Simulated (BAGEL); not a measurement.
# ROHF/aug-cc-pVDZ (density fitting with qzvpp-jkfit) run of C2H5Si (SMILES C=C[SiH2])

Aim: the vertical doublet–quartet gap of C2H5Si at ROHF/aug-cc-pVDZ (density fitting with qzvpp-jkfit), from 2 runs. 

Program for the calculation: BAGEL 1.2.2.

## Step 1: The structure to begin with

The species is C2H5Si (8 atoms), meant as a doublet with charge 0. As SMILES, `C=C[SiH2]`. Geometry: relaxed at PBE0-D4/def2-TZVP. This is one conformer, not always the lowest.

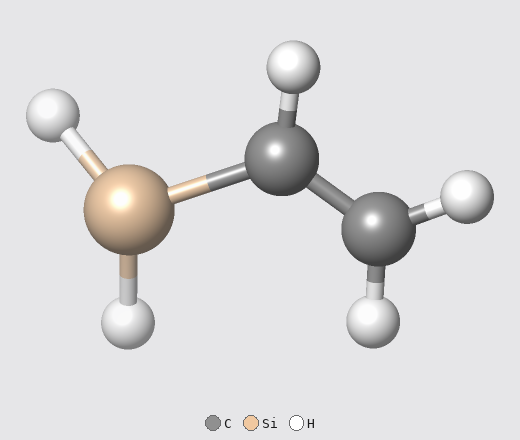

The structure, seen from a chosen angle (carbon grey, silicon light orange, hydrogen white).

## Step 2: The energy at ROHF/aug-cc-pVDZ (density fitting with qzvpp-jkfit)

calc.json reads:

```json
{ "bagel": [

{
  "title": "molecule",
  "basis": "aug-cc-pvdz.json",
  "df_basis": "qzvpp-jkfit",
  "angstrom": "true",
  "geometry": [
    { "atom": "C", "xyz": [      -0.408600,       0.930200,      -0.877900 ] },
    { "atom": "C", "xyz": [      -0.357700,       0.348900,       0.326600 ] },
    { "atom": "Si", "xyz": [       0.886400,      -0.913500,       0.807600 ] },
    { "atom": "H", "xyz": [       0.266200,       0.644900,      -1.679900 ] },
    { "atom": "H", "xyz": [      -1.129000,       1.708400,      -1.111700 ] },
    { "atom": "H", "xyz": [      -1.056700,       0.689200,       1.089200 ] },
    { "atom": "H", "xyz": [       1.531500,      -1.544100,      -0.375100 ] },
    { "atom": "H", "xyz": [       0.360000,      -1.921200,       1.765400 ] }
  ]
},

{ "title": "rohf", "nopen": 1 },

{ "title": "print", "file": "orbitals.molden", "orbitals": "true" }

]}
```

The basis set aug-cc-pVDZ is read from a file made from the Basis Set Exchange's data (not shown).

The run is started by

```sh
BAGEL_NUM_THREADS=1 BAGEL calc.json > calc.out
```

The log of the run:

```text
* using 1 threads per process

  ===============================================================
  ===============================================================

  *** Geometry ***

  { "atom" : "C", "xyz" : [     -0.772142,      1.757823,     -1.658991 ] },
  { "atom" : "C", "xyz" : [     -0.675955,      0.659325,      0.617185 ] },
  { "atom" : "Si", "xyz" : [      1.675053,     -1.726265,      1.526143 ] },
  { "atom" : "H", "xyz" : [      0.503045,      1.218684,     -3.174551 ] },
  { "atom" : "H", "xyz" : [     -2.133501,      3.228408,     -2.100809 ] },
  { "atom" : "H", "xyz" : [     -1.996874,      1.302399,      2.058290 ] },
  { "atom" : "H", "xyz" : [      2.894116,     -2.917926,     -0.708836 ] },
  { "atom" : "H", "xyz" : [      0.680301,     -3.630542,      3.336123 ] },

  Number of auxiliary basis functions:      368

  Since a DF basis is specified, we compute 2- and 3-index integrals:
    o Being stored without compression. Storage requirement is 0.041 GB

  Number of basis functions:      118
  Number of electrons      :       31

    * METHOD: MOLECULE                             0.18

  *** Open-shell HF ***

  === Nuclear Repulsion ===
    90.6432122332

      * DIIS with orbital gradients will be used.

  === ROHF iteration (aug-cc-pvdz.json) ===
      0       -367.10100226          0.04591432           0.11
      1       -367.22180580          0.04685597           0.12
      2       -367.35731296          0.02954540           0.12
      3       -367.49960351          0.00421324           0.12
      4       -367.50894877          0.00279011           0.12
      5       -367.51509618          0.00190908           0.12
      6       -367.51797129          0.00065864           0.11
      7       -367.51877370          0.00022570           0.12
      8       -367.51871996          0.00007679           0.12
      9       -367.51873822          0.00002749           0.12
     10       -367.51874651          0.00000932           0.12
     11       -367.51874885          0.00000398           0.12
     12       -367.51874980          0.00000170           0.12
     13       -367.51874988          0.00000056           0.12
     14       -367.51874975          0.00000020           0.12
     15       -367.51874968          0.00000011           0.12
     16       -367.51874969          0.00000006           0.12
     17       -367.51874968          0.00000002           0.12
     18       -367.51874969          0.00000001           0.12
    * SCF iteration converged.

    * S^2 (ROHF) is 0.7500

    * Permanent dipole moment:
           (    0.232794,    -0.212039,     0.174083) a.u.

    * METHOD: ROHF                                 2.41

    * METHOD: PRINT                                0.03

  ===============================================================
```

It took 2.8 s on 1 thread of Arm Neoverse V1, shared host; peak memory 0.12 GiB.

## Step 3: The quartet at the same level

job.json reads:

```json
{ "bagel": [

{
  "title": "molecule",
  "basis": "aug-cc-pvdz.json",
  "df_basis": "qzvpp-jkfit",
  "angstrom": true,
  "geometry": [
    { "atom": "C", "xyz": [      -0.408600,       0.930200,      -0.877900 ] },
    { "atom": "C", "xyz": [      -0.357700,       0.348900,       0.326600 ] },
    { "atom": "Si", "xyz": [       0.886400,      -0.913500,       0.807600 ] },
    { "atom": "H", "xyz": [       0.266200,       0.644900,      -1.679900 ] },
    { "atom": "H", "xyz": [      -1.129000,       1.708400,      -1.111700 ] },
    { "atom": "H", "xyz": [      -1.056700,       0.689200,       1.089200 ] },
    { "atom": "H", "xyz": [       1.531500,      -1.544100,      -0.375100 ] },
    { "atom": "H", "xyz": [       0.360000,      -1.921200,       1.765400 ] }
  ]
},

{ "title": "rohf", "nopen": 3 },

{ "title": "print", "file": "orbitals.molden", "orbitals": true }

]}
```

The basis set aug-cc-pVDZ is read from a file made from the Basis Set Exchange's data (not shown).

The run is started by

```sh
BAGEL_NUM_THREADS=1 BAGEL job.json > job.out
```

The log of the run:

```text
* using 1 threads per process

  ===============================================================
  ===============================================================

  *** Geometry ***

  { "atom" : "C", "xyz" : [     -0.772142,      1.757823,     -1.658991 ] },
  { "atom" : "C", "xyz" : [     -0.675955,      0.659325,      0.617185 ] },
  { "atom" : "Si", "xyz" : [      1.675053,     -1.726265,      1.526143 ] },
  { "atom" : "H", "xyz" : [      0.503045,      1.218684,     -3.174551 ] },
  { "atom" : "H", "xyz" : [     -2.133501,      3.228408,     -2.100809 ] },
  { "atom" : "H", "xyz" : [     -1.996874,      1.302399,      2.058290 ] },
  { "atom" : "H", "xyz" : [      2.894116,     -2.917926,     -0.708836 ] },
  { "atom" : "H", "xyz" : [      0.680301,     -3.630542,      3.336123 ] },

  Number of auxiliary basis functions:      368

  Since a DF basis is specified, we compute 2- and 3-index integrals:
    o Being stored without compression. Storage requirement is 0.041 GB

  Number of basis functions:      118
  Number of electrons      :       31

    * METHOD: MOLECULE                             0.18

  *** Open-shell HF ***

  === Nuclear Repulsion ===
    90.6432122332

      * DIIS with orbital gradients will be used.

  === ROHF iteration (aug-cc-pvdz.json) ===
      0       -366.74529423          0.05016297           0.12
      1       -366.60068076          0.07066143           0.12
      2       -366.45332389          0.06571636           0.12
      3       -367.33610645          0.01205241           0.12
      4       -367.37514036          0.00293655           0.12
      5       -367.38056010          0.00102281           0.12
      6       -367.38127184          0.00053639           0.12
      7       -367.38139709          0.00020447           0.12
      8       -367.38142124          0.00005233           0.12
      9       -367.38142535          0.00002375           0.12
     10       -367.38142593          0.00000870           0.12
     11       -367.38142576          0.00000267           0.12
     12       -367.38142565          0.00000123           0.12
     13       -367.38142563          0.00000058           0.12
     14       -367.38142563          0.00000028           0.12
     15       -367.38142564          0.00000015           0.12
     16       -367.38142564          0.00000009           0.12
     17       -367.38142564          0.00000005           0.12
     18       -367.38142564          0.00000002           0.12
     19       -367.38142564          0.00000001           0.12
    * SCF iteration converged.

    * S^2 (ROHF) is 3.7500

    * Permanent dipole moment:
           (    0.374414,    -0.242008,     0.083277) a.u.

    * METHOD: ROHF                                 2.54

    * METHOD: PRINT                                0.03

  ===============================================================
```

Run time: 2.9 s. Hardware: 1 thread of Arm Neoverse V1, shared host; peak memory 0.12 GiB.

## Step 4: Summary of results

Level: ROHF/aug-cc-pVDZ (density fitting with qzvpp-jkfit).

| quantity | value |
| --- | --- |
| doublet: total energy | -367.51875 Eh |
| doublet: dipole moment | 0.91 D |
| doublet: ⟨S²⟩ | 0.750 |
| quartet: total energy | -367.38143 Eh |
| quartet: dipole moment | 1.15 D |
| quartet: ⟨S²⟩ | 3.750 |
| vertical energy of the quartet above the doublet | 3.737 eV |

At this shape the quartet lies 3.74 eV (86 kcal/mol) above the doublet.
